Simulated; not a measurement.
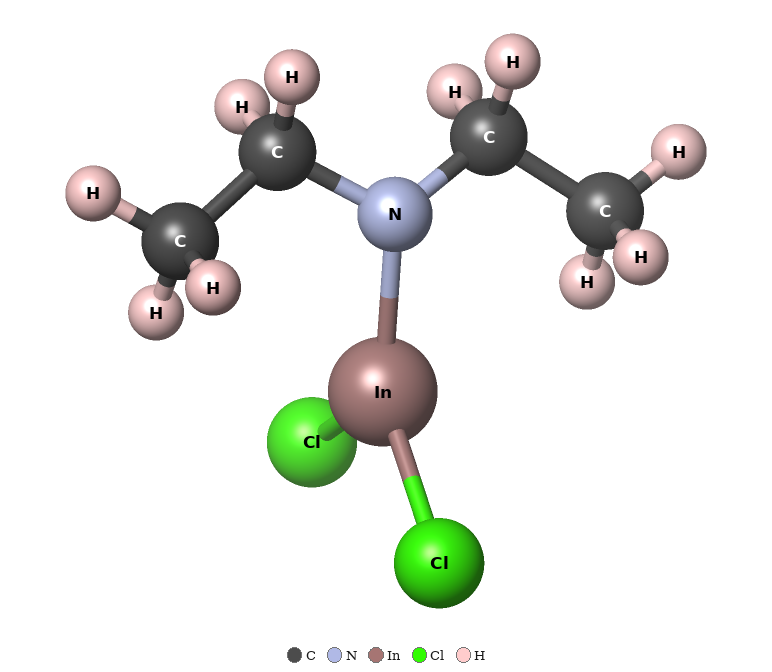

The picture shows the input geometry.

Input:

```yaml
crystal:
  periodic: [false, false, false]
  atoms:
    - {symbol: C, position_ang: [2.371698, 0.077638, -0.587814]}
    - {symbol: C, position_ang: [1.357775, -0.668525, 0.251311]}
    - {symbol: N, position_ang: [0.112490, 0.059126, 0.339478]}
    - {symbol: C, position_ang: [-0.937968, -0.652453, 1.030972]}
    - {symbol: C, position_ang: [-2.244412, 0.108609, 0.977546]}
    - {symbol: In, position_ang: [-0.459000, 1.027054, -1.363800]}
    - {symbol: Cl, position_ang: [-0.506247, 3.333404, -1.517130]}
    - {symbol: Cl, position_ang: [-1.119707, -0.045681, -3.325968]}
    - {symbol: H, position_ang: [2.524158, 1.091239, -0.208521]}
    - {symbol: H, position_ang: [3.336931, -0.431390, -0.600729]}
    - {symbol: H, position_ang: [2.052644, 0.137626, -1.641057]}
    - {symbol: H, position_ang: [1.219887, -1.685596, -0.153927]}
    - {symbol: H, position_ang: [1.757955, -0.795097, 1.268302]}
    - {symbol: H, position_ang: [-1.086852, -1.670039, 0.630944]}
    - {symbol: H, position_ang: [-0.638515, -0.776856, 2.082303]}
    - {symbol: H, position_ang: [-2.631286, 0.167235, -0.052829]}
    - {symbol: H, position_ang: [-3.024146, -0.388141, 1.557379]}
    - {symbol: H, position_ang: [-2.123007, 1.123149, 1.365442]}
basis:
  gaussian: {orbitals: def2-SVP}
hamiltonian: {xc: {name: r2SCAN}}
correlation: {method: rpa}
md: {timestep: 0.5 fs, n_steps: 50, ensemble: nve, temperature: 300, initial_velocities: maxwell_boltzmann, seed: 534}
```

Command:

```sh
dft run in.yaml --threads 4 --pin off --events-out ev --progress --plain --max-ram 66560MiB --backend cuda --devices 0, --max-vram 37GiB
```

Result:

```
Error: forces are implemented only for Hartree–Fock and Kohn–Sham states of molecules, for MP2, coupled cluster and FCI on these and for active spaces without a correction or with SC-NEVPT2: ask for no forces
```

The program refused the input.

The run behind this (18 atoms in its input) lasted 0.1 s of wall time on one NVIDIA H100 GPU, with 4 threads of AMD EPYC 7R13. The host and GPU were shared with other jobs. The program was a development build.
